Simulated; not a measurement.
**Geometry relaxation of AlH3Cl2O**

AlH3Cl2O, computed with RHF/6-31G*.

The input holds or restrains some coordinates. It belongs to a series of runs on one base structure; here: pulled along the bonds that form and break, towards end B. Figures and captions count atoms from 1; the log counts them from 0 in places.

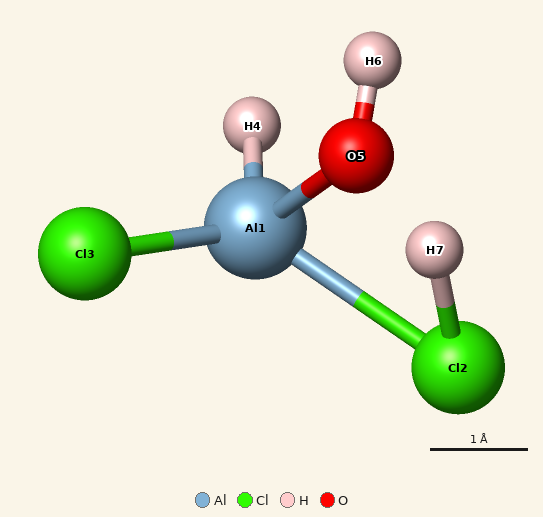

Fig. 1: The starting structure (ball-and-stick view, seen at a tilt; atoms are numbered from 1 in the order of the input). Sticks mark near contacts. Bond lengths as drawn: Al–Cl 2.23 to 2.58 Å, Al–H 1.56 Å, Al–O 2.08 Å, Cl–H 1.60 Å and H–O 1.01 Å.

The input:
```yaml
crystal:
  periodic: [false, false, false]
  atoms:
    - { symbol: Al, position_ang: [0.0, 0.0, 0.0] }
    - { symbol: Cl, position_ang: [0.0, 0.0, 2.58] }
    - { symbol: Cl, position_ang: [1.9312, 0.0, -1.115] }
    - { symbol: H, position_ang: [-1.351, 0.0, -0.78] }
    - { symbol: O, position_ang: [0.4375, -1.9248, 0.6559] }
    - { symbol: H, position_ang: [-0.1954, -2.5811, 0.2213] }
    - { symbol: H, position_ang: [0.3128, -1.3761, 1.8287] }
basis:
  gaussian: { orbitals: "6-31G*" }
hamiltonian:
  xc: hf
relax:
  f_tol: 0.15
  max_steps: 25
  restrain:
    - { distance: [0, 4], at: 1.78, k: 30.0 }
    - { distance: [6, 1], at: 1.37, k: 30.0 }
    - { distance: [0, 1], at: 3.43, k: 30.0 }
    - { distance: [6, 4], at: 2.21, k: 30.0 }
output:
  orbitals: {}
```

Command:
```bash
dft run input.yaml --threads 1 --pin off --max-ram 2048MiB --backend cpu --events-out ev --progress --plain --runs-dir out
```

Log:
```
The last accepted step is kept in [file] (removed where the run ends without a failure and the disk answers)
Engine: dft, aarch64-unknown-linux-gnu
Functional definition: HF
  exchange = exact_x
  correlation = 0
783 factors; integrals over basis functions are off by at most 5.7e-4 eV
mean field evaluation 1: about -33672.4673 eV, gradient 3.3e1 eV
mean field evaluation 2: about -33672.5073 eV, gradient 3.3e1 eV
mean field evaluation 4: about -33675.1064 eV, gradient 2.7e0 eV
mean field evaluation 8: about -33675.1382 eV, gradient 1.9e-4 eV
mean field -33675.13817836 eV, -1237.5385022261 hartree, gradient 1.0e-5 eV, S^2 0.000000; 0 other end points of the search recorded, 0 dependent functions left out
the calculation of the forces begins
reference -33675.13817836 eV, -1237.5385022261 hartree; 29, 29 occupied and 49, 49 virtual orbitals, 783 factors
relax step   1: F+E_penalty+E_count = -33675.13817836 eV  Δ(F+E_penalty+E_count) = +0.000e0 eV  max|allowed force component| = 3.149e0 eV/Å  E_restraint = 25.37208311 eV  max|allowed force component, restraints' pulls added| = 2.724e1 eV/Å  Δτ_max = 0.0000 Å  (34 SCF iters, accepted)
  distance Al 0 - O 4 = 2.0800 Å
  distance H 6 - Cl 1 = 1.5987 Å
  distance Al 0 - Cl 1 = 2.5800 Å
  distance H 6 - O 4 = 1.3008 Å
these checks for a lower state are left out or cut short: starts, cluster_reference, orbital_swaps, neighbouring_geometries, increment
783 factors; integrals over basis functions are off by at most 6.1e-4 eV
mean field evaluation 16: about -33675.1185 eV, gradient 5.7e-3 eV
mean field -33675.11850289 eV, -1237.5377791660 hartree, gradient 6.1e-5 eV, S^2 0.000000; 0 other end points of the search recorded, 0 dependent functions left out
the calculation of the forces begins
reference -33675.11850289 eV, -1237.5377791660 hartree; 29, 29 occupied and 49, 49 virtual orbitals, 783 factors
relax step   2: F+E_penalty+E_count = -33675.11850289 eV  Δ(F+E_penalty+E_count) = +1.968e-2 eV  max|allowed force component| = 3.904e0 eV/Å  E_restraint = 10.33995317 eV  max|allowed force component, restraints' pulls added| = 1.932e1 eV/Å  Δτ_max = 0.1950 Å  (31 SCF iters, accepted)
  distance Al 0 - O 4 = 1.9636 Å
  distance H 6 - Cl 1 = 1.5070 Å
  distance Al 0 - Cl 1 = 2.9198 Å
  distance H 6 - O 4 = 1.5964 Å
these checks for a lower state are left out or cut short: starts, cluster_reference, orbital_swaps, neighbouring_geometries, increment
783 factors; integrals over basis functions are off by at most 6.9e-4 eV
mean field -33675.70681045 eV, -1237.5593990700 hartree, gradient 2.9e-5 eV, S^2 0.000000; 0 other end points of the search recorded, 0 dependent functions left out
the calculation of the forces begins
reference -33675.70681045 eV, -1237.5593990700 hartree; 29, 29 occupied and 49, 49 virtual orbitals, 783 factors
relax step   3: F+E_penalty+E_count = -33675.70681045 eV  Δ(F+E_penalty+E_count) = -5.883e-1 eV  max|allowed force component| = 3.771e0 eV/Å  E_restraint = 2.42231110 eV  max|allowed force component, restraints' pulls added| = 9.174e0 eV/Å  Δτ_max = 0.1948 Å  (31 SCF iters, accepted)
  distance Al 0 - O 4 = 1.8444 Å
  distance H 6 - Cl 1 = 1.3753 Å
  distance Al 0 - Cl 1 = 3.1582 Å
  distance H 6 - O 4 = 1.9211 Å
these checks for a lower state are left out or cut short: starts, cluster_reference, orbital_swaps, neighbouring_geometries, increment
783 factors; integrals over basis functions are off by at most 6.6e-4 eV
mean field evaluation 32: about -33676.3344 eV, gradient 1.4e-5 eV
mean field -33676.33437335 eV, -1237.5824615814 hartree, gradient 1.4e-5 eV, S^2 0.000000; 0 other end points of the search recorded, 0 dependent functions left out
the calculation of the forces begins
reference -33676.33437335 eV, -1237.5824615814 hartree; 29, 29 occupied and 49, 49 virtual orbitals, 783 factors
relax step   4: F+E_penalty+E_count = -33676.33437335 eV  Δ(F+E_penalty+E_count) = -6.276e-1 eV  max|allowed force component| = 1.816e0 eV/Å  E_restraint = 0.12979969 eV  max|allowed force component, restraints' pulls added| = 1.690e0 eV/Å  Δτ_max = 0.1944 Å  (31 SCF iters, accepted)
  distance Al 0 - O 4 = 1.7390 Å
  distance H 6 - Cl 1 = 1.3034 Å
  distance Al 0 - Cl 1 = 3.3909 Å
  distance H 6 - O 4 = 2.1782 Å
these checks for a lower state are left out or cut short: starts, cluster_reference, orbital_swaps, neighbouring_geometries, increment
783 factors; integrals over basis functions are off by at most 7.2e-4 eV
mean field -33676.52279573 eV, -1237.5893859761 hartree, gradient 1.3e-5 eV, S^2 0.000000; 0 other end points of the search recorded, 0 dependent functions left out
the calculation of the forces begins
reference -33676.52279573 eV, -1237.5893859761 hartree; 29, 29 occupied and 49, 49 virtual orbitals, 783 factors
relax step   5: F+E_penalty+E_count = -33676.52279573 eV  Δ(F+E_penalty+E_count) = -1.884e-1 eV  max|allowed force component| = 1.846e0 eV/Å  E_restraint = 0.01827411 eV  max|allowed force component, restraints' pulls added| = 1.235e0 eV/Å  Δτ_max = 0.1982 Å  (31 SCF iters, accepted)
  distance Al 0 - O 4 = 1.7601 Å
  distance H 6 - Cl 1 = 1.3453 Å
  distance Al 0 - Cl 1 = 3.4443 Å
  distance H 6 - O 4 = 2.2072 Å
these checks for a lower state are left out or cut short: starts, cluster_reference, orbital_swaps, neighbouring_geometries, increment
783 factors; integrals over basis functions are off by at most 7.6e-4 eV
mean field -33676.59069737 eV, -1237.5918813153 hartree, gradient 1.4e-5 eV, S^2 0.000000; 0 other end points of the search recorded, 0 dependent functions left out
the calculation of the forces begins
reference -33676.59069737 eV, -1237.5918813153 hartree; 29, 29 occupied and 49, 49 virtual orbitals, 783 factors
relax step   6: F+E_penalty+E_count = -33676.59069737 eV  Δ(F+E_penalty+E_count) = -6.790e-2 eV  max|allowed force component| = 1.679e0 eV/Å  E_restraint = 0.03609695 eV  max|allowed force component, restraints' pulls added| = 6.666e-1 eV/Å  Δτ_max = 0.1353 Å  (32 SCF iters, accepted)
  distance Al 0 - O 4 = 1.7491 Å
  distance H 6 - Cl 1 = 1.3323 Å
  distance Al 0 - Cl 1 = 3.4350 Å
  distance H 6 - O 4 = 2.2073 Å
these checks for a lower state are left out or cut short: starts, cluster_reference, orbital_swaps, neighbouring_geometries, increment
783 factors; integrals over basis functions are off by at most 6.5e-4 eV
mean field -33676.55968453 eV, -1237.5907416143 hartree, gradient 1.7e-5 eV, S^2 0.000000; 0 other end points of the search recorded, 0 dependent functions left out
the calculation of the forces begins
reference -33676.55968453 eV, -1237.5907416143 hartree; 29, 29 occupied and 49, 49 virtual orbitals, 783 factors
relax step   7: F+E_penalty+E_count = -33676.55968453 eV  Δ(F+E_penalty+E_count) = +3.101e-2 eV  max|allowed force component| = 1.929e0 eV/Å  E_restraint = 0.03253712 eV  max|allowed force component, restraints' pulls added| = 1.540e0 eV/Å  Δτ_max = 0.1912 Å  (30 SCF iters, rejected (line search))
  distance Al 0 - O 4 = 1.7400 Å
  distance H 6 - Cl 1 = 1.3543 Å
  distance Al 0 - Cl 1 = 3.4328 Å
  distance H 6 - O 4 = 2.2277 Å
these checks for a lower state are left out or cut short: starts, cluster_reference, orbital_swaps, neighbouring_geometries, increment
783 factors; integrals over basis functions are off by at most 7.2e-4 eV
mean field -33676.63192283 eV, -1237.5933963231 hartree, gradient 1.2e-5 eV, S^2 0.000000; 0 other end points of the search recorded, 0 dependent functions left out
the calculation of the forces begins
reference -33676.63192283 eV, -1237.5933963231 hartree; 29, 29 occupied and 49, 49 virtual orbitals, 783 factors
relax step   8: F+E_penalty+E_count = -33676.63192283 eV  Δ(F+E_penalty+E_count) = -4.123e-2 eV  max|allowed force component| = 1.398e0 eV/Å  E_restraint = 0.05200596 eV  max|allowed force component, restraints' pulls added| = 1.234e-1 eV/Å  Δτ_max = 0.0956 Å  (32 SCF iters, accepted)
  distance Al 0 - O 4 = 1.7445 Å
  distance H 6 - Cl 1 = 1.3230 Å
  distance Al 0 - Cl 1 = 3.4316 Å
  distance H 6 - O 4 = 2.2100 Å
783 factors; integrals over basis functions are off by at most 7.2e-4 eV
mean field evaluation 64: about -33673.6467 eV, gradient 3.7e1 eV
```

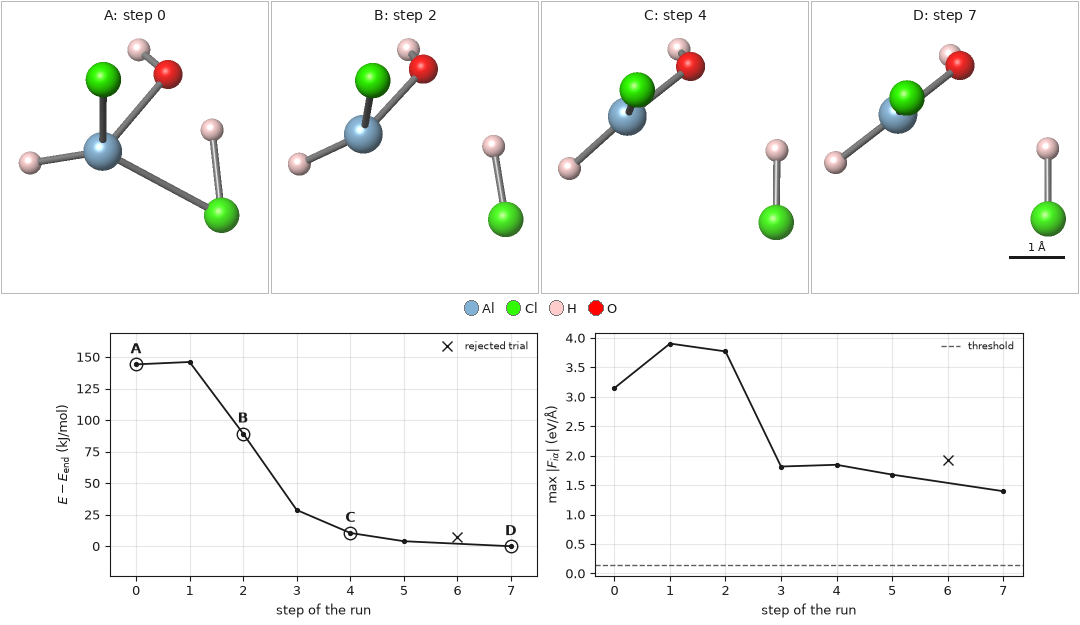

Fig. 2: Frames of the restrained relaxation (ball-and-stick view, seen at a tilt) above the curves, on which the letters mark them (the first geometry is step 0 here and step 1 in the log).

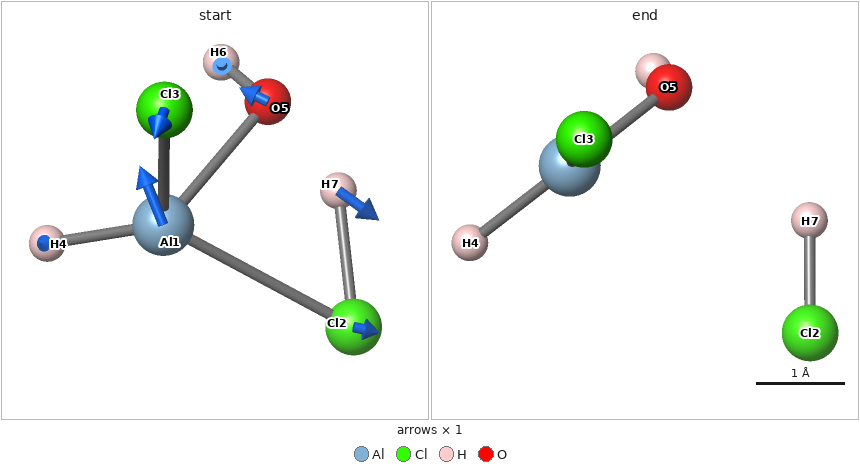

Fig. 3: Before (left) and after (right) the restrained relaxation, at one scale (ball-and-stick view, seen at a tilt). The blue arrows give the displacements, at true length. The largest move after the best rigid fit is that of Al1, 0.73 Å. Largest moves by element: Al 0.73 Å, H 0.58 Å, Cl 0.43 Å, O 0.37 Å. Among the contacts that change: Al1–Cl2 2.580 → 3.432 Å, Al1–O5 2.080 → 1.745 Å, Cl2–H7 1.599 → 1.323 Å, Al1–Cl3 2.230 → 2.097 Å. Bonds break: Al1–Cl2 (2.58 → 3.43 Å). Among the angles that change: Cl3–Al1–O5 88.6° → 115.6°, H4–Al1–O5 109.9° → 122.7°, Al1–O5–H6 109.5° → 121.4°. The energy falls by 144.1 kJ/mol in 7 geometry steps. Largest force component: 3.1 eV/Å at the start, 1.4 eV/Å at the end. The line search rejected the trial step at point 6 (counted from 0) and went back. (Atoms are counted from 1 in the order of the input.)

```
mean field -33676.63192283 eV, -1237.5933963231 hartree, gradient 1.2e-5 eV, S^2 0.000000; 1 other end points of the search recorded, 0 dependent functions left out
the calculation of the forces begins
reference -33676.63192283 eV, -1237.5933963231 hartree; 29, 29 occupied and 49, 49 virtual orbitals, 783 factors
Total energy: -33676.63192283 eV, -1237.5933963231 hartree
Atom 0 at     0.134556    -0.487963    -0.522172 Å, force     0.161665    -0.893921     0.460776 eV/Å
Atom 1 at     0.068498    -0.044557     2.880038 Å, force     0.333228    -1.386085    -0.553398 eV/Å
Atom 2 at     1.923574     0.426300    -1.121223 Å, force    -0.042708     0.003665     0.036892 eV/Å
Atom 3 at    -1.258731     0.106431    -0.909524 Å, force    -0.000386    -0.023860    -0.011790 eV/Å
Atom 4 at     0.309577    -2.006330     0.318854 Å, force    -0.100492     0.922543    -0.462896 eV/Å
Atom 5 at    -0.395850    -2.635272     0.353400 Å, force    -0.060208    -0.020044    -0.026627 eV/Å
Atom 6 at     0.353476    -1.240609     2.391525 Å, force    -0.291099     1.397702     0.557043 eV/Å
Dipole moment:    -0.522119    -0.463894    -0.105410 e Å
```

Trajectory as extended XYZ (Å, eV, eV/Å), 8 frames, from step=1 to step=8:
```
7
Properties=species:S:1:pos:R:3:forces:R:3 step=1 energy=-33675.13818
Al    0.0000    0.0000    0.0000    2.4340  -3.1490   0.3528
Cl    0.0000    0.0000    2.5800    0.0485   0.4408  -1.3002
Cl    1.9312    0.0000   -1.1150   -1.3373   0.9066   0.7831
H    -1.3510    0.0000   -0.7800   -0.1104   0.5212   0.3339
O     0.4375   -1.9248    0.6559   -2.3882   1.4408   0.1874
H    -0.1954   -2.5811    0.2213    1.5916   1.5944   1.9265
H     0.3128   -1.3761    1.8287   -0.2383  -1.7548  -2.2835
7
Properties=species:S:1:pos:R:3:forces:R:3 step=2 energy=-33675.11850
Al    0.0345   -0.0974   -0.1653    1.9575  -3.9042   0.4457
Cl    0.0086   -0.0293    2.7536    0.4409  -1.6857  -1.7751
Cl    1.9330    0.0120   -1.1190   -0.3899   1.0735   0.1343
H    -1.3611    0.0061   -0.7833   -0.4917   0.6864   0.0855
O     0.4295   -1.8999    0.5063   -1.8491   1.9028   0.3015
H    -0.1973   -2.5850    0.2246    0.6806   0.7673   0.5448
H     0.2879   -1.2886    1.9742   -0.3483   1.1600   0.2633
7
Properties=species:S:1:pos:R:3:forces:R:3 step=3 energy=-33675.70681
Al    0.0640   -0.1975   -0.2908    0.8237  -3.7707   0.3929
Cl    0.0134   -0.0578    2.8640    0.4087  -1.7151  -1.3365
Cl    1.9371    0.0302   -1.1238    0.6109   1.2599  -0.3893
H    -1.3701    0.0181   -0.7828   -0.4253   0.7425   0.0449
O     0.4198   -1.8866    0.3592   -0.9313   1.9765   0.2174
H    -0.2014   -2.5847    0.2165   -0.1823  -0.0425   0.0526
H     0.2723   -1.2036    2.1487   -0.3043   1.5494   1.0180
7
Properties=species:S:1:pos:R:3:forces:R:3 step=4 energy=-33676.33437
Al    0.0837   -0.3352   -0.4265    0.4080  -1.8162  -0.0272
Cl    0.0093   -0.0565    2.9520    0.1909  -0.7752  -0.5443
Cl    1.9830    0.1152   -1.1546    0.1226   0.8976  -0.2167
H    -1.3845    0.0611   -0.7799    0.1074   0.4484   0.0296
O     0.3956   -1.8977    0.2702   -0.6590   0.5250   0.1703
H    -0.2297   -2.6059    0.2123   -0.0515   0.0237   0.1023
H     0.2776   -1.1629    2.3174   -0.1184   0.6968   0.4859
7
Properties=species:S:1:pos:R:3:forces:R:3 step=5 energy=-33676.52280
Al    0.1253   -0.4465   -0.5208    0.2924  -1.2086   0.6426
Cl   -0.0074   -0.0147    2.8937    0.5341  -1.8459  -0.7525
Cl    1.9839    0.3106   -1.1882   -0.4331   0.0796   0.0621
H    -1.3217    0.1390   -0.7778    0.3720   0.0081  -0.0919
O     0.3331   -1.9758    0.3253   -0.1393   1.1763  -0.5994
H    -0.3007   -2.6728    0.2591   -0.1313  -0.0489   0.0284
H     0.3227   -1.2217    2.3997   -0.4949   1.8393   0.7107
7
Properties=species:S:1:pos:R:3:forces:R:3 step=6 energy=-33676.59070
Al    0.1374   -0.4681   -0.5295    0.3261  -0.9803   0.5032
Cl    0.0537   -0.0496    2.8789    0.2590  -1.6294  -0.6113
Cl    1.9405    0.3884   -1.1950   -0.1949   0.0128   0.0515
H    -1.2731    0.1367   -0.8499    0.0879  -0.0303  -0.0175
O     0.3528   -1.9876    0.3095   -0.2504   0.9336  -0.4693
H    -0.3401   -2.6283    0.3805   -0.0369   0.0145  -0.0765
H     0.2639   -1.2736    2.3963   -0.1907   1.6791   0.6199
7
Properties=species:S:1:pos:R:3:forces:R:3 step=7 energy=-33676.55969 accepted=F
Al    0.1530   -0.4985   -0.5075    0.0597  -0.8099   0.2385
Cl   -0.0372   -0.0669    2.8928    0.8536  -1.9292  -0.9165
Cl    1.9165    0.4319   -1.1588    0.0100  -0.0582   0.1035
H    -1.2226    0.1366   -0.8831   -0.0709  -0.0451   0.0293
O     0.3130   -2.0362    0.2910   -0.5557   0.4775  -0.2450
H    -0.4293   -2.6337    0.3986    0.5140   0.4764  -0.1335
H     0.4418   -1.2151    2.3578   -0.8108   1.8886   0.9237
7
Properties=species:S:1:pos:R:3:forces:R:3 step=8 energy=-33676.63192
Al    0.1346   -0.4880   -0.5222    0.1617  -0.8939   0.4608
Cl    0.0685   -0.0446    2.8800    0.3332  -1.3861  -0.5534
Cl    1.9236    0.4263   -1.1212   -0.0427   0.0037   0.0369
H    -1.2587    0.1064   -0.9095   -0.0004  -0.0239  -0.0118
O     0.3096   -2.0063    0.3189   -0.1005   0.9225  -0.4629
H    -0.3958   -2.6353    0.3534   -0.0602  -0.0200  -0.0266
H     0.3535   -1.2406    2.3915   -0.2911   1.3977   0.5570
```

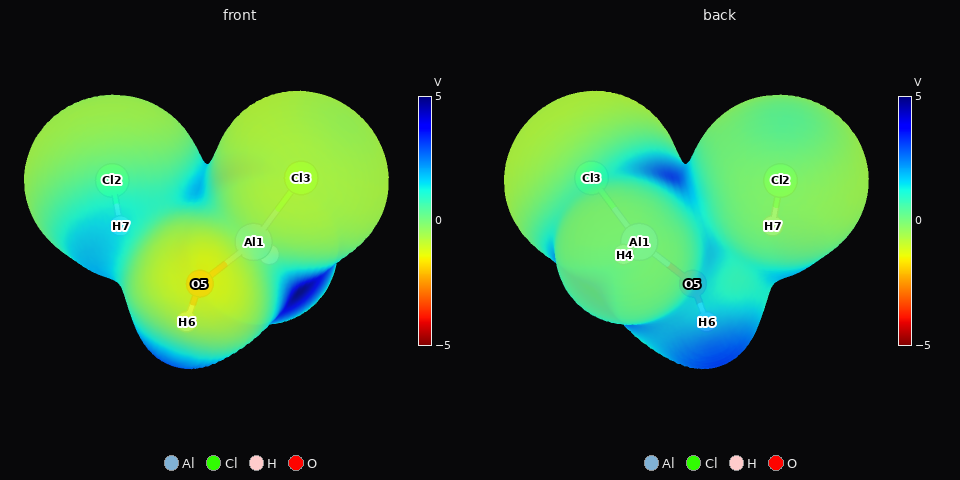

Fig. 4: The molecular electrostatic potential painted on the density surface at 0.002 e/bohr³, seen face on and from behind; red is negative and blue positive.

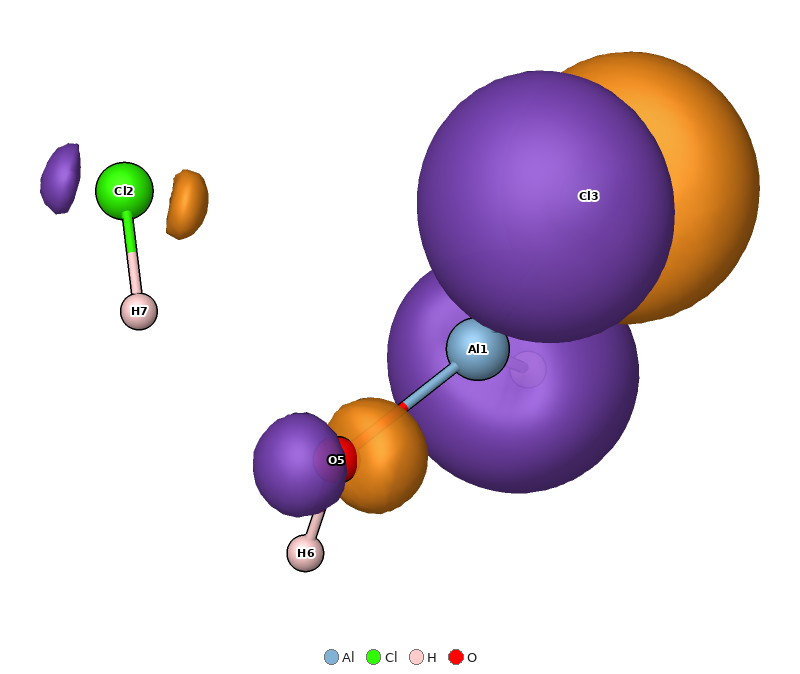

Fig. 5: The HOMO at ±0.1 Å⁻³ᐟ² (orange and purple are the two phases), seen face on. Its energy is −12.41 eV.

Key numbers:

| quantity | value |
| --- | --- |
| outcome | converged under the restraints of the input |
| total energy | −33676.6319 eV |
| mean-field energy | −33676.6319 eV |
| largest force (length of the vector) at the end, held atoms and coordinates included | 1.533 eV/Å |
| hardware | 1 thread of Arm Neoverse V1, 24 GiB of memory available, shared host |
| wall time | 16 s |
| peak memory | 0.14 GiB |
